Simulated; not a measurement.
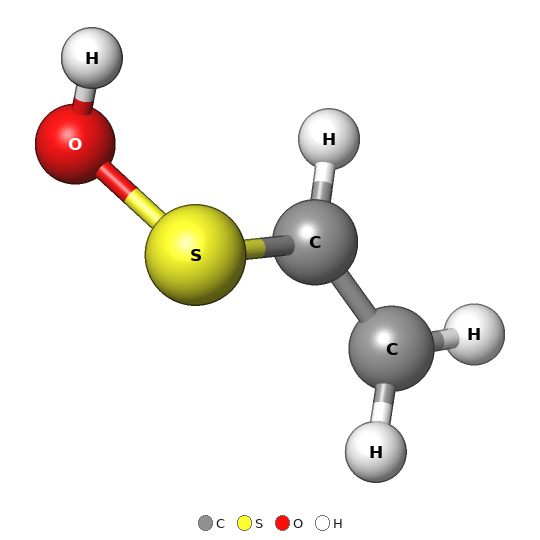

The computed structure is the end point of a PBE0-D4/def2-TZVP optimisation. No frequency run is at hand to confirm it as a minimum. Method: RKS PBE0-D4/def2-TZVP.

### What is the dispersion correction?

−11.5 kJ/mol.

### What is the dipole moment?

1.73 D.

Timing: the PBE0-D4/def2-TZVP run behind this (8 atoms in its input) took 22 s of wall time on 2 threads of Arm Neoverse V2. The host was shared, and the program was a development build.
